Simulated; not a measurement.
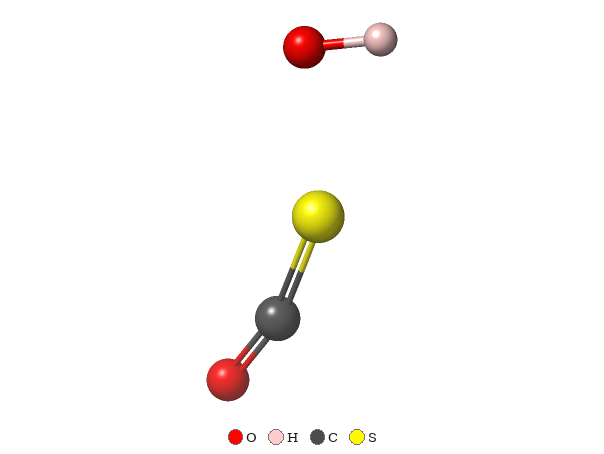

Charge −1, singlet. Computed geometry: PBE-D4/def2-SVPD optimisation. No frequency run is at hand to confirm it as a minimum.

Draw it as a skeletal formula.

SMILES: O=C=S.[OH-]

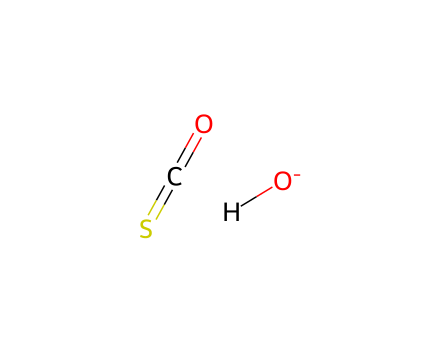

The calculation behind this (5 atoms in its input) took 13 s of wall time on 2 threads of Intel Xeon Platinum 8375C. The host was shared with other jobs. The program was a development build.
